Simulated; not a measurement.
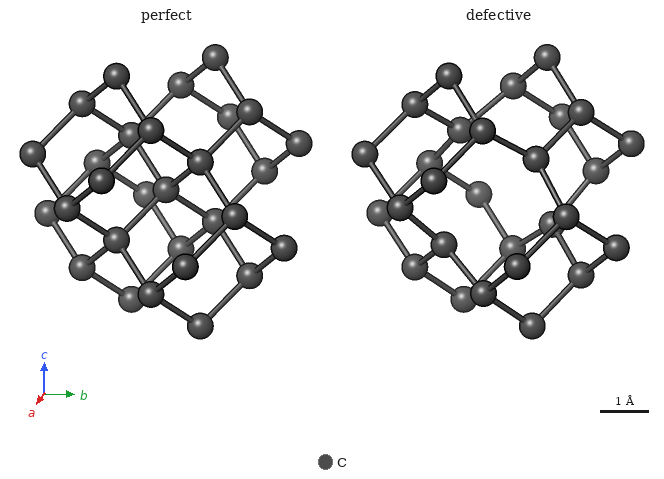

Left: perfect C. Right: the same region with one point defect, after relaxing the atoms in a supercell of 64 sites. A ball-and-stick model of the atoms within 3.3 Å of one point, seen slightly off an axis.

Level of theory: DFT, PBEsol, PAW, plane waves. Settings: plane-wave cutoff 420 eV; k-point mesh 1 × 1 × 1; mesh shifted by (0.25, 0.25, 0.25); collinear spin. Fermi-Dirac smearing of 0.01 eV. A uniform background neutralises the charged cell. The axes drawn are those of the host's conventional cell.

Q: Which defect is it?

A: A carbon atom is taken out (a vacancy).

The charge state of the cell is +2.

Q: What does the relaxation do around it?

A: Around the empty C site the host had 4 C at 1.54 Å; after relaxation the nearest atoms are 4 C at 1.68 to 1.71 Å. Of the host's atoms, a carbon atom moves furthest from its site, by 0.17 Å. The cell ends without a net magnetic moment.

Limits of the set-up: the periodic images lie only 7.1 Å apart, so the values are limited by the cell's size; the cell is charged, on a uniform background, and energies carry no finite-size correction.

Run time: a run of the PBEsol relaxation behind this (63 atoms in its input) needed 24 s of wall time on 7 threads of Arm Neoverse V2. Command: `dft run in.yaml --threads 7 --pin off --max-ram 13300MiB --runs-dir r --events-out ev --progress --plain`. The machine was shared, so the time is rough. The program was a development build.
